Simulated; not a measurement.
# Phonon-limited resistivity of TiCuAg in the AlB2 type

The plan: relax TiCuAg in the AlB2 type, check its phonons, and, if the lattice is stable, compute its Eliashberg function and ρ(T).

Main program and level: unnamed code; DFT PBEsol, scalar-relativistic, plane waves, PAW; PAW set soft_1.

The structure was built from a prototype and need not be the compound's stable phase.

## 1. The structure

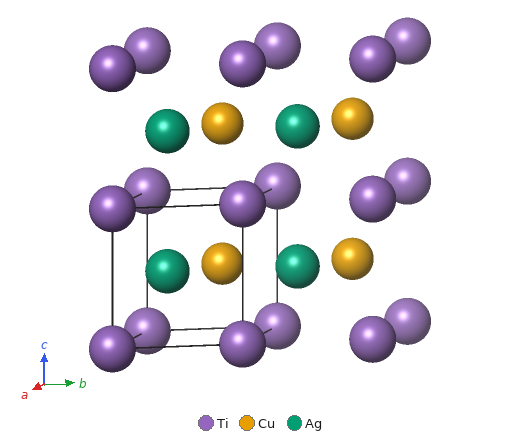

The cell as given, slightly off an axis (titanium purple, copper orange, silver teal). 1×2×2 cells are drawn. Some periodic images of atoms are drawn too.

## 2. Rough relaxation

Large forces or a large pressure at the start call for a first relaxation with loose thresholds.

The input, input.yaml:

```yaml
crystal:
  lattice:
    - [3.71224, 0.0, 0.0]
    - [-1.85612, 3.2149, 0.0]
    - [0.0, 0.0, 3.89786]
  atoms:
    - { symbol: Ti, position: [0.0, 0.0, 0.0] }
    - { symbol: Cu, position: [0.33333333, 0.66666667, 0.5] }
    - { symbol: Ag, position: [0.66666667, 0.33333333, 0.5] }
kpoints:
  mp_grid: { grid: [6, 6, 6] }
hamiltonian:
  xc: pbesol
  pseudopotentials: { kind: paw, paw: { folder: soft_1 }, xc_functional: pbe }
scf:
  occupations: { method: gaussian, width: 0.1 }
output:
  forces: true
  stress: true
  eigenvalues: true
relax:
  adjacent_minimum: "off"
  f_tol: 0.05
  max_steps: 80
  cell: { stress_tol: 0.5 }
```

Launch:

```sh
$ dft run input.yaml --threads 4 --pin off --max-ram 12288MiB --backend cpu --events-out ev --progress --plain --runs-dir out
```

Numbers of over 12 decimals in the logs are rounded to 6 here.

The log of the run:

```text
The last accepted step is kept in <dir> (removed where the run ends without a failure and the disk answers)
Engine: dft, aarch64-unknown-linux-gnu
Pseudopotentials: kind: paw
Pseudopotential: Ti, paw, valence charge 12, recommended cutoff 420 eV (normal), soft_1/Ti.paw
Pseudopotential: Cu, paw, valence charge 19, recommended cutoff 420 eV (normal), soft_1/Cu.paw
Pseudopotential: Ag, paw, valence charge 19, recommended cutoff 420 eV (normal), soft_1/Ag.paw
Functional definition: PBEsol
  exchange = pbesol_x
  correlation = pbesol_c
Crystal: 3 atoms, lattice volume = 46.519 Å³
Basis set: ecut = 420 eV, 913 PW (Γ), exchange–correlation on 50×50×54 points (8 copies of the dense FFT grid, shifted against one another)
Bands: 30, of which v1, the nominal top of the filled ones, is band 25 counted from 1 (24 counted from 0)
Symmetry: 12 space group operations
Space group: P-6m2 (ITA 187), of the structure as read, at distance tolerance 3.6e-5 Å
k-points: 28 of 216 (time reversal used)
Non-local potential: Ti, projectors of the file, l = 0: 3, l = 1: 2, l = 2: 3, l = 3: 1
Non-local potential: Cu, projectors of the file, l = 0: 3, l = 1: 2, l = 2: 3, l = 3: 1
Non-local potential: Ag, projectors of the file, l = 0: 3, l = 1: 2, l = 2: 2, l = 3: 1
PAW form: soft (Blöchl's): semilocal exchange-correlation on the pseudo side does not see the compensation charge
PAW frozen core: Ti, regenerated for the run's functional, and the local potential with it (the file was generated under x = pbe(κ = 0.804, μ = 0.219515), c = pbe(β = 0.066725))
PAW frozen core: Cu, regenerated for the run's functional, and the local potential with it (the file was generated under x = pbe(κ = 0.804, μ = 0.219515), c = pbe(β = 0.066725))
PAW frozen core: Ag, regenerated for the run's functional, and the local potential with it (the file was generated under x = pbe(κ = 0.804, μ = 0.219515), c = pbe(β = 0.066725))
PAW one-centre angular grid: Ti, 590 points (default); XC on 64 Gauss nodes
PAW one-centre angular grid: Cu, 590 points (default); XC on 64 Gauss nodes
PAW one-centre angular grid: Ag, 590 points (default); XC on 64 Gauss nodes
Initial density: superposition of atomic densities (chi_scale 0.1, normalization cell, long waves kept (reshape's long-wave potential 0.00 eV rms))
Initial wavefunctions: pseudopotential atomic-orbital guess
Functional: x = pbesol(κ = 0.804, μ = 0.123457), c = pbesol(β = 0.046)
SCF iter   1: F=—  HF=-16589.201608 eV  |F-HF|=—  |Δ(HF+E_count)|=         —  Δρ=6.17e-1  dr2=1.79e2  ethr=3.10e-3  ⟨swp⟩=3.4  Hψ=2636  notcnv=0
preconditioner: auto → Kerker (q_TF=auto, 2.761 Å⁻¹)  [metal: Δε(μ)=0.013 eV  Ē_g=4.348 eV  σ=0.100 eV  W_gap=0.07  n_scr=20 (ndim 8)  ℏωp=27.8 eV  f_vac=0.000  D(μ)=11.59/eV (n_scr^D=224)]
SCF iter   2: F=—  HF=-16584.392016 eV  |F-HF|=—  |Δ(HF+E_count)|=    4.81e0  Δρ=3.30e-1  dr2=5.82e1  ethr=3.10e-3  ⟨swp⟩=2.0  Hψ=1848  notcnv=0
SCF iter   3: F=—  HF=-16582.538548 eV  |F-HF|=—  |Δ(HF+E_count)|=    1.85e0  Δρ=1.06e-1  dr2=6.81e0  ethr=3.10e-3  ⟨swp⟩=2.0  Hψ=1284  notcnv=0
SCF iter   4: F=—  HF=-16582.159913 eV  |F-HF|=—  |Δ(HF+E_count)|=   3.79e-1  Δρ=4.69e-2  dr2=1.49e0  ethr=3.10e-3  ⟨swp⟩=2.0  Hψ=1135  notcnv=0
SCF iter   5: F=—  HF=-16582.044120 eV  |F-HF|=—  |Δ(HF+E_count)|=   1.16e-1  Δρ=2.10e-2  dr2=3.05e-1  ethr=2.97e-3  ⟨swp⟩=1.5  Hψ=908  notcnv=0  defer=2
SCF iter   6: F=—  HF=-16582.013800 eV  |F-HF|=—  |Δ(HF+E_count)|=   3.03e-2  Δρ=6.76e-3  dr2=2.33e-2  ethr=6.09e-4  ⟨swp⟩=1.7  Hψ=1057  notcnv=0  defer=4
SCF iter   7: F=—  HF=-16582.012822 eV  |F-HF|=—  |Δ(HF+E_count)|=   9.78e-4  Δρ=3.40e-3  dr2=6.09e-3  ethr=4.66e-5  ⟨swp⟩=1.0  Hψ=845  notcnv=0  defer=4
SCF iter   8: F=—  HF=-16582.012061 eV  |F-HF|=—  |Δ(HF+E_count)|=   7.61e-4  Δρ=6.48e-4  dr2=2.22e-4  ethr=1.22e-5  ⟨swp⟩=1.4  Hψ=855  notcnv=0  defer=4
SCF iter   9: F=—  HF=-16582.012055 eV  |F-HF|=—  |Δ(HF+E_count)|=   6.24e-6  Δρ=1.83e-4  dr2=1.03e-5  ethr=4.44e-7  ⟨swp⟩=2.0  Hψ=1023  notcnv=0  defer=4
SCF iter  10: F=—  HF=-16582.012052 eV  |F-HF|=—  |Δ(HF+E_count)|=   3.17e-6  Δρ=9.87e-5  dr2=6.92e-6  ethr=2.07e-8  ⟨swp⟩=2.2  Hψ=1333  notcnv=0  defer=4
SCF iter  11: F=—  HF=-16582.012051 eV  |F-HF|=—  |Δ(HF+E_count)|=   8.63e-7  Δρ=4.10e-5  dr2=6.62e-7  ethr=1.38e-8  ⟨swp⟩=2.2  Hψ=1296  notcnv=0  defer=4
SCF iter  12: F=-16582.012051 eV  HF=-16582.012051 eV  |F-HF|=1.72e-8  |Δ(HF+E_count)|=   1.50e-7  Δρ=6.46e-6  dr2=1.77e-8  ethr=2.00e-10  ⟨swp⟩=4.7  Hψ=2841  notcnv=0
SCF 1 converged in 12 iterations: F = -16582.012051 eV  dr2 = 1.77e-8
  greatest PAW one-centre occupation: 1.002 electrons in one spin orbital (limit 2), on the Ag atom at site 2 (counted from 0), in its partial waves of l = 0
relax step   1: F+E_penalty+E_count = -16582.01205082 eV  Δ(F+E_penalty+E_count) = +0.000e0 eV  max|allowed force component| = 1.388e-16 eV/Å  Δτ_max = 0.0000 Å  P = +24.501 GPa  Ω = 46.519 Å³  (12 SCF iters, dr2 threshold 1.00e-7 eV, accepted)
Crystal: 3 atoms, lattice volume = 49.584 Å³
Basis set: ecut = 420 eV, 949 PW (Γ), exchange–correlation on 50×50×54 points (8 copies of the dense FFT grid, shifted against one another)
Initial density: handed on by an earlier stage of this run
Initial wavefunctions: those handed on with the density
iter 1 solved again at ethr=3.87e-4 eV; its pass at ethr=3.10e-3 eV (dr2=1.94e-1 eV) is discarded
SCF iter   1: F=—  HF=-16583.010255 eV  |F-HF|=—  |Δ(HF+E_count)|=         —  Δρ=1.63e-2  dr2=1.93e-1  ethr=3.87e-4  ⟨swp⟩=1.0  Hψ=4610  notcnv=0
preconditioner: auto → Kerker (q_TF=auto, 2.732 Å⁻¹)  [metal: Δε(μ)=0.032 eV  Ē_g=5.538 eV  σ=0.100 eV  W_gap=0.18  n_scr=20 (ndim 8)  ℏωp=26.9 eV  f_vac=0.000  D(μ)=3.66/eV (n_scr^D=40)]
SCF iter   2: F=—  HF=-16582.989635 eV  |F-HF|=—  |Δ(HF+E_count)|=   2.06e-2  Δρ=5.87e-3  dr2=3.75e-2  ethr=3.85e-4  ⟨swp⟩=1.6  Hψ=864  notcnv=0
SCF iter   3: F=—  HF=-16582.984128 eV  |F-HF|=—  |Δ(HF+E_count)|=   5.51e-3  Δρ=3.17e-3  dr2=7.16e-3  ethr=7.50e-5  ⟨swp⟩=2.0  Hψ=1045  notcnv=0
SCF iter   4: F=—  HF=-16582.983152 eV  |F-HF|=—  |Δ(HF+E_count)|=   9.76e-4  Δρ=1.72e-3  dr2=1.08e-3  ethr=1.43e-5  ⟨swp⟩=2.0  Hψ=1062  notcnv=0
SCF iter   5: F=—  HF=-16582.982956 eV  |F-HF|=—  |Δ(HF+E_count)|=   1.96e-4  Δρ=5.61e-4  dr2=1.11e-4  ethr=2.16e-6  ⟨swp⟩=2.1  Hψ=1171  notcnv=0
SCF iter   6: F=—  HF=-16582.982911 eV  |F-HF|=—  |Δ(HF+E_count)|=   4.48e-5  Δρ=1.67e-4  dr2=1.76e-5  ethr=2.22e-7  ⟨swp⟩=2.0  Hψ=1356  notcnv=0
SCF iter   7: F=—  HF=-16582.982913 eV  |F-HF|=—  |Δ(HF+E_count)|=   2.11e-6  Δρ=9.72e-5  dr2=4.95e-6  ethr=3.53e-8  ⟨swp⟩=2.0  Hψ=1189  notcnv=0
[...]
[... from here on, the SCF cycles and remarks between the steps are left out ...]
relax step   4: F+E_penalty+E_count = -16583.87207165 eV  Δ(F+E_penalty+E_count) = -3.967e-1 eV  max|allowed force component| = 4.722e-17 eV/Å  Δτ_max = 0.0000 Å  P = +0.535 GPa  Ω = 48.626 Å³  energy of the carried Pulay correction = -1.838e-3 eV  (8 SCF iters, dr2 threshold 3.00e-7 eV, accepted)
relax step   5: F+E_penalty+E_count = -16584.20813803 eV  Δ(F+E_penalty+E_count) = -3.361e-1 eV  max|allowed force component| = 4.944e-17 eV/Å  Δτ_max = 0.0000 Å  P = +0.014 GPa  Ω = 47.334 Å³  energy of the carried Pulay correction = -1.275e-3 eV  (8 SCF iters, dr2 threshold 3.00e-7 eV, accepted)
relax step   6: F+E_penalty+E_count = -16584.50002389 eV  Δ(F+E_penalty+E_count) = -2.919e-1 eV  max|allowed force component| = 4.992e-17 eV/Å  Δτ_max = 0.0000 Å  P = +0.309 GPa  Ω = 45.803 Å³  energy of the carried Pulay correction = -5.441e-4 eV  (8 SCF iters, dr2 threshold 3.00e-7 eV, accepted)
relax step   7: F+E_penalty+E_count = -16584.75609494 eV  Δ(F+E_penalty+E_count) = -2.561e-1 eV  max|allowed force component| = 8.789e-17 eV/Å  Δτ_max = 0.0000 Å  P = +1.161 GPa  Ω = 44.189 Å³  energy of the carried Pulay correction = +2.714e-4 eV  (7 SCF iters, dr2 threshold 3.00e-7 eV, accepted)
relax step   8: F+E_penalty+E_count = -16584.83693796 eV  Δ(F+E_penalty+E_count) = -8.084e-2 eV  max|allowed force component| = 2.159e-17 eV/Å  Δτ_max = 0.0000 Å  P = -5.833 GPa  Ω = 45.147 Å³  energy of the carried Pulay correction = -5.187e-4 eV  (7 SCF iters, dr2 threshold 3.00e-7 eV, accepted)
relax step   9: F+E_penalty+E_count = -16584.86829711 eV  Δ(F+E_penalty+E_count) = -3.136e-2 eV  max|allowed force component| = 5.705e-17 eV/Å  Δτ_max = 0.0000 Å  P = +0.887 GPa  Ω = 43.238 Å³  energy of the carried Pulay correction = +6.797e-4 eV  (7 SCF iters, dr2 threshold 3.00e-7 eV, accepted)
relax step  10: F+E_penalty+E_count = -16584.86884119 eV  Δ(F+E_penalty+E_count) = -5.441e-4 eV  max|allowed force component| = 8.481e-18 eV/Å  Δτ_max = 0.0000 Å  P = +0.031 GPa  Ω = 43.471 Å³  energy of the carried Pulay correction = +5.336e-4 eV  (6 SCF iters, dr2 threshold 3.00e-7 eV, accepted)
relax step  11: F+E_penalty+E_count = -16584.92433588 eV  Δ(F+E_penalty+E_count) = -5.549e-2 eV  max|allowed force component| = 6.168e-18 eV/Å  Δτ_max = 0.0000 Å  P = +2.180 GPa  Ω = 43.471 Å³  stress off target by 3.24e0 GPa  SCF on the basis re-selected at this cell (its energy is not comparable with the rows above)  (7 SCF iters)
relax step  12: F+E_penalty+E_count = -16584.93244157 eV  Δ(F+E_penalty+E_count) = -8.106e-3 eV  max|allowed force component| = 4.973e-17 eV/Å  Δτ_max = 0.0000 Å  P = +0.578 GPa  Ω = 43.919 Å³  energy of the carried Pulay correction = -2.360e-4 eV  (6 SCF iters, dr2 threshold 3.00e-7 eV, accepted)
relax step  13: F+E_penalty+E_count = -16584.93328458 eV  Δ(F+E_penalty+E_count) = -8.430e-4 eV  max|allowed force component| = 2.313e-17 eV/Å  Δτ_max = 0.0000 Å  P = +0.073 GPa  Ω = 44.067 Å³  energy of the carried Pulay correction = -3.145e-4 eV  (6 SCF iters, dr2 threshold 3.00e-7 eV, accepted)
iter 1 solved again at ethr=1.88e-8 eV; its pass at ethr=3.10e-3 eV (dr2=9.42e-6 eV) is discarded
SCF iter   1: F=—  HF=-16584.933553 eV  |F-HF|=—  |Δ(HF+E_count)|=         —  Δρ=6.20e-4  dr2=3.58e-6  ethr=1.88e-8  ⟨swp⟩=3.0  Hψ=5109  notcnv=0
preconditioner: auto → none  [metal: Δε(μ)=0.033 eV  Ē_g=5.911 eV  σ=0.100 eV  W_gap=0.18  n_scr=8 (ndim 8)  ℏωp=28.5 eV  f_vac=0.000  D(μ)=3.08/eV (n_scr^D=32)]
SCF iter   2: F=—  HF=-16584.933586 eV  |F-HF|=—  |Δ(HF+E_count)|=   3.29e-5  Δρ=3.10e-4  dr2=9.13e-7  ethr=7.15e-9  ⟨swp⟩=1.0  Hψ=840  notcnv=0
SCF iter   3: F=—  HF=-16584.933599 eV  |F-HF|=—  |Δ(HF+E_count)|=   1.28e-5  Δρ=1.53e-5  dr2=5.45e-8  ethr=1.83e-9  ⟨swp⟩=1.0  Hψ=840  notcnv=0
iter 4 did not close the SCF: its close was put off for the readings that it lacked (scf_convergence_deferred on its scf_iter line)
SCF iter   4: F=-16584.933599 eV  HF=-16584.933599 eV  |F-HF|=2.15e-10  |Δ(HF+E_count)|=   8.45e-9  Δρ=1.23e-6  dr2=3.77e-10  ethr=1.09e-10  ⟨swp⟩=2.0  Hψ=1141  notcnv=0
iter 5 did not close the SCF: its close was put off for the readings that it lacked (scf_convergence_deferred on its scf_iter line)
SCF iter   5: F=-16584.933599 eV  HF=-16584.933599 eV  |F-HF|=2.18e-11  |Δ(HF+E_count)|=  4.00e-11  Δρ=3.85e-7  dr2=4.32e-11  ethr=1.00e-12  ⟨swp⟩=2.0  Hψ=1108  notcnv=0
SCF iter   6: F=-16584.933599 eV  HF=-16584.933599 eV  |F-HF|=0.00e0  |Δ(HF+E_count)|=  3.64e-12  Δρ=1.24e-7  dr2=3.22e-12  ethr=1.00e-12  ⟨swp⟩=1.6  Hψ=1811  notcnv=0
SCF 14 converged in 6 iterations: F = -16584.933599 eV  dr2 = 3.22e-12
relax step  14: F+E_penalty+E_count = -16584.93359854 eV  Δ(F+E_penalty+E_count) = -3.140e-4 eV  max|allowed force component| = 2.930e-17 eV/Å  Δτ_max = 0.0000 Å  P = +0.067 GPa  Ω = 44.067 Å³  stress off target by 9.67e-2 GPa  SCF on the basis re-selected at this cell (its energy is not comparable with the rows above)  (6 SCF iters)
basis re-selected at this cell: Δ(F+E_penalty+E_count) = -3.140e-4 eV, ΔP = -0.006 GPa vs the last step (what re-selecting the basis moved, of the pressure what is left beyond the Pulay correction that the steps carried, after the strain that the cell walked since its last selection, with what the two solves' SCF thresholds leave and, on support functions, any second-order correction that the steps lacked; it is no m [...]
SCF converged after 6 iterations
Free energy (F): -16584.933599 eV
Harris-Foulkes:  -16584.933599 eV  (|F-HF|=0.00e0)
Internal energy: -16584.918201 eV  (E = F + TS)
E sigma→0 (E₀):  -16584.925900 eV
Entropy (-TS):   -0.015398 eV (-5.133 meV/atom)
Fermi energy:    16.373010 eV
--- Per-component energies (eV) ---
  E_band       = -753.049562
  E_kinetic    = 1010.830060
  E_local      = -7849.699108  (includes V_loc(G=0)·N_el)
  E_nonlocal   = 983.634638
  E_hartree    = 3472.731872
  E_xc         = -343.609104
  E_vxc        = -437.075308  (∫ρ·V_xc dr)
  E_paw        = -6679.604903  (= ΣΔE_a)
  E_vpaw       = -1406.204905  (= ΣTr[D̂ρ^β])
  E_aug_tail   = 0.001260  (compensation charges beyond the density's cutoff)
  E_ewald      = -7179.871244
  E_core_change = 0.668327  (= ΣΔE_core)
  E_smearing   = -0.015398  (= −TS)
  E_closure    = -0.000000  (closes the sum)
  Σ components = -16584.933599   (vs F -16584.933599, Δ=0.00e0)
--- Forces (eV/Å), atoms counted from 1 ---
  atom   1  Ti     0.00000000     0.00000000     0.00000000
  atom   2  Cu     0.00000000    -0.00000000     0.00000000
  atom   3  Ag     0.00000000     0.00000000    -0.00000000
  max |Σ_I F_I| component: 9.25e-18 eV/Å
--- Stress (GPa, compression-positive) ---
        0.051977       0.000000       0.000000
        0.000000       0.051977       0.000000
        0.000000       0.000000       0.096735
  P = ⅓ Tr σ = 0.0669 GPa (0.669 kbar)
--- Band table (eV; the first three rows and the last of 28) ---
  k-point 0: bands = [... 21 lower, 14.0953, 14.0953, 15.4826, 15.4826, 15.5086, 19.1386, 19.1386, 21.3717, ... 1 higher]
  k-point 1: bands = [... 21 lower, 13.8416, 13.8416, 16.2805, 16.2805, 16.2909, 18.2743, 18.2743, 21.6282, ... 1 higher]
  k-point 2: bands = [... 21 lower, 13.4440, 13.9856, 17.2615, 17.2615, 17.5996, 17.5996, 17.6447, 21.8743, ... 1 higher]
  k-point 27: bands = [... 21 lower, 14.2050, 15.5084, 15.6900, 16.4369, 16.6370, 18.0353, 19.2084, 19.9406, ... 1 higher]
--- Relaxed structure (12 steps of the walk, 12 accepted, 2 SCFs on fresh bases) ---
  F+E_penalty+E_count = -16584.93359854 eV   max|allowed force component| = 2.930e-17 eV/Å   (the final SCF, on the basis selected at the relaxed cell)
  cell:  # Å, volume = 44.0668 Å³
    - [4.393526, 3.781880814445308e-17, 9.629988884024261e-18]
    - [-2.196763, 3.804906, -4.8149944420121266e-18]
    - [1.0111499873492505e-17, 0, 2.636054]
  atoms:
    - { symbol: Ti, position: [0, 0, 0] }
    - { symbol: Cu, position: [0.333333, 0.666667, 0.5] }
    - { symbol: Ag, position: [0.666667, 0.333333, 0.5] }
```

Elapsed: 19 s, on 4 threads of Arm Neoverse V1, shared host; peak memory 0.4 GiB.

Relaxation path:

```csv
step,energy less that of the first step (eV),largest force component (eV/Å),pressure (GPa),volume (Å³)
1,0.0000,0.0000,24.50,46.52
2,-0.9709,0.0000,7.08,49.58
3,-1.4633,0.0000,2.60,49.47
4,-1.8600,0.0000,0.53,48.63
5,-2.1961,0.0000,0.01,47.33
6,-2.4880,0.0000,0.31,45.80
7,-2.7440,0.0000,1.16,44.19
8,-2.8249,0.0000,-5.83,45.15
9,-2.8562,0.0000,0.89,43.24
10,-2.8568,0.0000,0.03,43.47
11*,-2.9123,0.0000,2.18,43.47
12,-2.9204,0.0000,0.58,43.92
13,-2.9212,0.0000,0.07,44.07
14*,-2.9215,0.0000,0.07,44.07
```

Relaxation steps marked * repeat the geometry before them on a plane-wave basis chosen anew for their cell, so energy and pressure can jump there.

The run keeps the 12 symmetry operations that it works with, so distortions that break them were not tested.

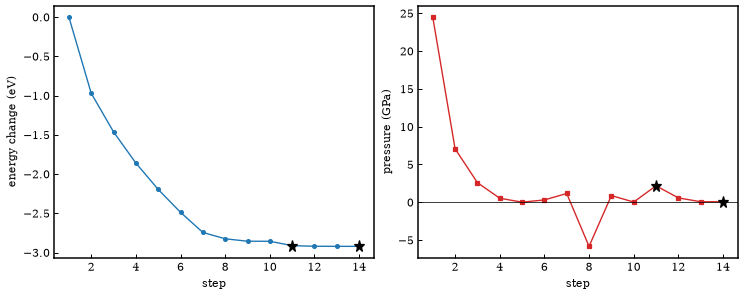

Energy and pressure along the relaxation. Stars mark steps on a basis chosen anew.

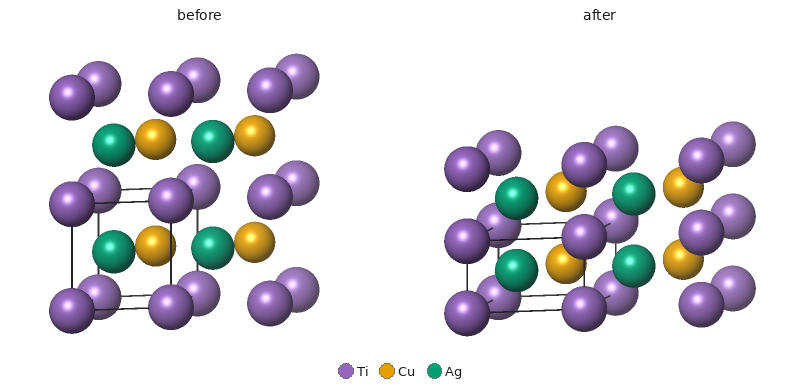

Before and after, at one scale.

```csv
cell as run,before,after,change
a (Å),3.712,4.394,+18.4 %
b (Å),3.712,4.394,+18.4 %
c (Å),3.898,2.636,-32.4 %
volume (Å³/atom),15.51,14.69,-5.3 %
```

Final coordinates:

```xyz
3
Lattice="4.3935 0.0000 0.0000 -2.1968 3.8049 0.0000 0.0000 0.0000 2.6361" Properties=species:S:1:pos:R:3 pbc="T T T"
Ti    0.0000    0.0000    0.0000
Cu    0.0000    2.5366    1.3180
Ag    2.1968    1.2683    1.3180
```

Numbers from this step:

- pressure: 0.06690 GPa
- volume per atom: 14.69 Å³/atom
- metallic on mesh: yes
- gap on the k-mesh: 0 eV

The largest force is now zero by symmetry and the largest stress component 0.097 GPa.

## 3. Relaxation

The structure is brought to rest under this functional.

input.yaml, the sections that differ from step 2:

```yaml
crystal:
  lattice:
    - [4.3935264615, 0.0, 0.0]
    - [-2.1967632307, 3.8049055278, 0.0]
    - [0.0, 0.0, 2.6360541833]
  atoms:
    - { symbol: Ti, position: [0.0, 0.0, 0.0] }
    - { symbol: Cu, position: [0.3333333333, 0.6666666667, 0.5] }
    - { symbol: Ag, position: [0.6666666667, 0.3333333333, 0.5] }
kpoints:
  mp_grid: { grid: [9, 9, 12] }
relax:
  adjacent_minimum: "off"
  f_tol: 0.005
  max_steps: 80
  cell: { stress_tol: 0.05 }
# hamiltonian, scf, output: as in step 2
```

The log of the run:

```text
[the first part of the log is left out]
  E_paw        = -6679.485861  (= ΣΔE_a)
  E_vpaw       = -1406.010563  (= ΣTr[D̂ρ^β])
  E_aug_tail   = 0.001297  (compensation charges beyond the density's cutoff)
  E_ewald      = -7183.650535
  E_core_change = 0.668327  (= ΣΔE_core)
  E_smearing   = -0.010324  (= −TS)
  E_closure    = -0.000000  (closes the sum)
  Σ components = -16584.979266   (vs F -16584.979266, Δ=0.00e0)
[...]
--- Stress (GPa, compression-positive) ---
       -0.042753       0.000000      -0.000000
        0.000000      -0.042753      -0.000000
       -0.000000      -0.000000      -0.014794
  P = ⅓ Tr σ = -0.0334 GPa (-0.334 kbar)
--- Band table (eV; the first three rows and the last of 84) ---
[...]
--- Relaxed structure (3 steps of the walk, 3 accepted, 1 SCFs on fresh bases) ---
[...]
cell:  # Å, volume = 43.9980 Å³
    - [4.400684, -2.8914593511162398e-11, -2.582748069677485e-19]
    - [-2.200342, 3.811104, 1.2913740348240426e-19]
    - [-1.5496125750454556e-19, 0, 2.623385]
  atoms:
    - { symbol: Ti, position: [0, 0, 0] }
    - { symbol: Cu, position: [0.333333, 0.666667, 0.5] }
    - { symbol: Ag, position: [0.666667, 0.333333, 0.5] }
```

Run time: 15 s. Hardware: 4 threads; peak memory 0.45 GiB.

Relaxation path:

```csv
step,energy less that of the first step (eV),largest force component (eV/Å),pressure (GPa),volume (Å³)
1,0.0000,0.0000,-0.22,44.07
2,-0.0009,0.0000,0.03,43.98
3,-0.0009,0.0000,-0.03,44.00
4,-0.0009,0.0000,-0.03,44.00
```

The log counts 1 steps on a newly chosen plane-wave basis, not all of them marked here; energy and pressure can jump at such steps.

```csv
"conventional cell, symmetrised",before,after,change
a (Å),4.394,4.401,+0.2 %
b (Å),4.394,4.401,+0.2 %
c (Å),2.636,2.623,-0.5 %
volume (Å³/atom),14.69,14.67,-0.2 %
```

Final coordinates:

```xyz
3
Lattice="4.4007 0.0000 0.0000 -2.2003 3.8111 0.0000 0.0000 0.0000 2.6234" Properties=species:S:1:pos:R:3 pbc="T T T"
Ti    0.0000    0.0000    0.0000
Cu    0.0000    2.5407    1.3117
Ag    2.2003    1.2704    1.3117
```

Numbers from this step:

- pressure: -0.03343 GPa
- volume per atom: 14.67 Å³/atom

The largest force is now zero by symmetry and the largest stress component 0.043 GPa.

(Continued in part 2 of 4.)

[Logs are printed without paths, hosts, clocks, repeated set-up lines and the standing remarks that a program may print on its own settings, such as how far it seeks lower states.]

[Hosts, paths, dates, database ids (printed as entryN), source tags and the programs' standing remarks are cut or masked in the printed files.]
